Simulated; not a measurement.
**Single-point calculation of Si3H6O**

System: Si3H6O.
Method: wB97M-V/6-31G*, RKS.

A bond length was changed on purpose from its optimised value.

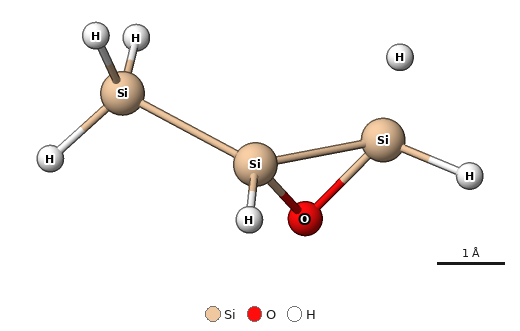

*The structure as given in the input (ball-and-stick view, seen at a tilt). Sticks are drawn by distance; a stretched bond gets none, so the picture shows separate pieces.*

### The input
```yaml
basis:
  gaussian: {orbitals: 6-31G_st_-spherical.json}
crystal:
  periodic: [false, false, false]
  atoms:
    - {symbol: Si, position_ang: [-1.678449, 0.607454, -0.856025]}
    - {symbol: Si, position_ang: [-0.614349, -0.918246, 0.553275]}
    - {symbol: O, position_ang: [0.770851, -1.658646, -0.114825]}
    - {symbol: Si, position_ang: [1.497651, -0.798846, 1.147175]}
    - {symbol: H, position_ang: [-2.357149, -0.081846, -1.986625]}
    - {symbol: H, position_ang: [-2.695849, 1.352854, -0.066625]}
    - {symbol: H, position_ang: [-0.674349, 1.561554, -1.393525]}
    - {symbol: H, position_ang: [-1.546449, -1.893446, 1.182875]}
    - {symbol: H, position_ang: [2.129451, -1.657146, 2.179075]}
    - {symbol: H, position_ang: [2.717800, 0.577300, 0.565700]}
hamiltonian: {xc: {name: wB97M-V}}
accuracy: high
output: {orbitals: {seedname: orbitals}}
```

Machine: 1 thread of Arm Neoverse V2, 112 GiB of memory available, shared host.

Launch command:
```bash
dft run job.yaml --threads 1 --pin off --max-ram 2610MiB --events-out events.jsonl --progress --plain --runs-dir runs
```

### What the program printed
```
Functional definition: wB97M-V
  name "wB97M-V"
  parameter omega = 0.3/bohr
  parameter cx = 0.15
  parameter cx01 = 1.007
  parameter cx10 = 0.259
  parameter css00 = 0.443
  parameter css04 = -1.437
  parameter css10 = -4.535
  parameter css20 = -3.390
  parameter css43 = 4.278
  parameter cos00 = 1.000
  parameter cos10 = 1.358
  parameter cos20 = 2.924
  parameter cos21 = -8.812
  parameter cos60 = -1.390
  parameter cos61 = 9.142
  parameter b = 6.0
  parameter c = 0.01
  gx(w, u) = 1 - cx + cx01*u + cx10*w
  gss(w, u) = css00 + css04*u^4 + css10*w + css20*w^2 + css43*w^4*u^3
  gos(w, u) = cos00 + cos10*w + (cos20 + cos21*u)*w^2 + (cos60 + cos61*u)*w^6
  exchange = spin_sum(e_x_unif_sr(omega)*gx(b97_w, b97_u_x)) + cx*exact_x_sr(omega) + exact_x_lr(omega)
  correlation = spin_sum(e_c_pw_mod_same_spin*gss(b97_w, b97_u_same))
      + integral(e_c_pw_mod_opposite_spin*gos(b97_w_opposite, b97_u_opposite)) + vv10(b, c)
1810 factors; integrals over basis functions are off by at most 3.8e-9 eV
446 factors; integrals over basis functions are off by at most 2.5e-9 eV
mean field evaluation 1: about -25767.7486 eV, gradient 4.8e1 eV
mean field evaluation 2: about -25762.9926 eV, gradient 7.1e1 eV
mean field evaluation 4: about -25772.2557 eV, gradient 3.8e-1 eV
mean field evaluation 8: about -25772.4073 eV, gradient 4.9e-2 eV
mean field evaluation 16: about -25772.4074 eV, gradient 1.2e-4 eV
mean field -25772.40736315 eV, -947.1185014305 hartree, gradient 2.1e-8 eV, S^2 0.000000; 0 other end points of the search recorded, 0 dependent functions left out
reference -25772.40736893 eV, -947.1185016431 hartree; 28, 28 occupied and 52, 52 virtual orbitals, 1810 factors
Total energy: -25772.40736893 eV, -947.1185016431 hartree
```

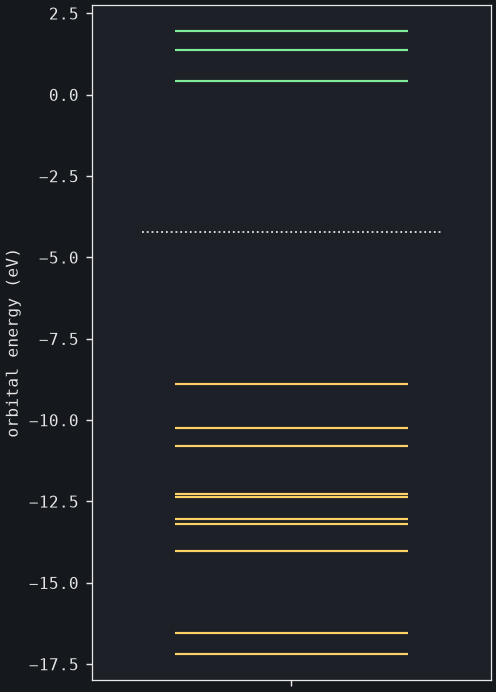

*Orbital energies near the frontier; the dotted line parts filled from empty levels, and levels within 0.02 eV of each other stand side by side.*

Highest filled −8.88 eV, lowest empty 0.43 eV, 9.31 eV apart.

### Summary

```tsv
quantity	value
outcome	converged
total energy	−947.118502 hartree
basis functions	80
SCF solution under orbital rotations	stable
HOMO	−8.88 eV
LUMO	0.43 eV
wall time	1.8 min
peak memory	0.62 GiB
```
